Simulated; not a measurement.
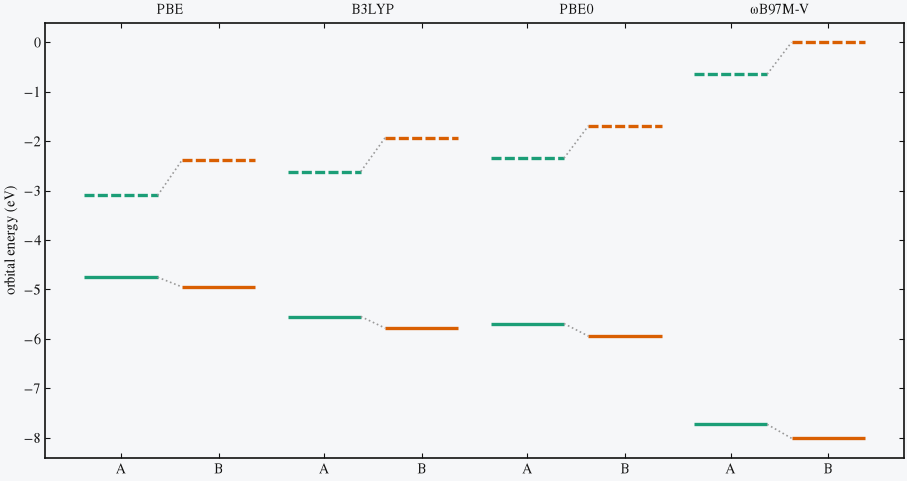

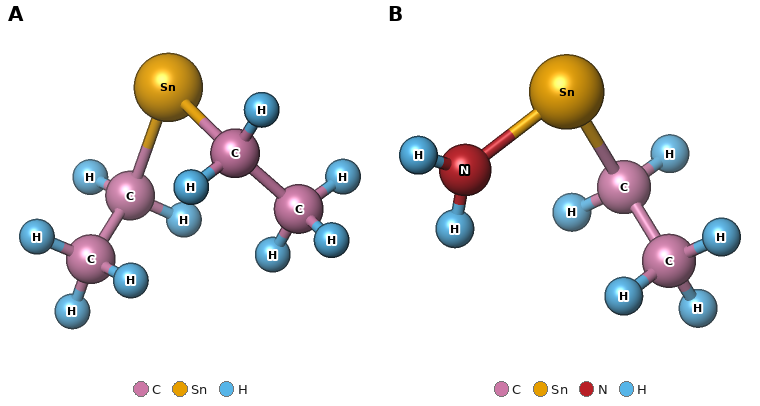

One change: A, C₄H₁₀Sn (SMILES C[CH2][Sn][CH2]C), becomes B, C₂H₇NSn (SMILES C[CH2][Sn][NH2]). C₂H₅ on Sn is replaced by NH₂. HOMO (solid) and LUMO (dashed) computed in def2-TZVPP at PBE0-D4/def2-TZVP geometries, both minima by their frequencies, gas phase.

> What does the change do to HOMO and LUMO?

PBE: the HOMO falls by 0.20 eV, the LUMO rises by 0.71 eV, and the separation goes from 1.65 to 2.56 eV. B3LYP: the HOMO falls by 0.23 eV, the LUMO rises by 0.69 eV, and the separation goes from 2.93 to 3.85 eV. PBE0: the HOMO falls by 0.25 eV, the LUMO rises by 0.65 eV, and the separation goes from 3.35 to 4.25 eV. ωB97M-V: the HOMO falls by 0.28 eV, the LUMO rises by 0.65 eV, and the separation goes from 7.08 to 8.01 eV.

> Do the functionals agree on the effect?

They agree on the direction for both levels; the HOMO shift lies between −0.28 and −0.20 eV and the LUMO shift between 0.65 and 0.71 eV, while the separations themselves differ by up to 5.4 eV between functionals.

Note: core potentials past krypton; spin-orbit coupling is left out, and with Sn it can shift these values; one conformer of each flexible molecule.
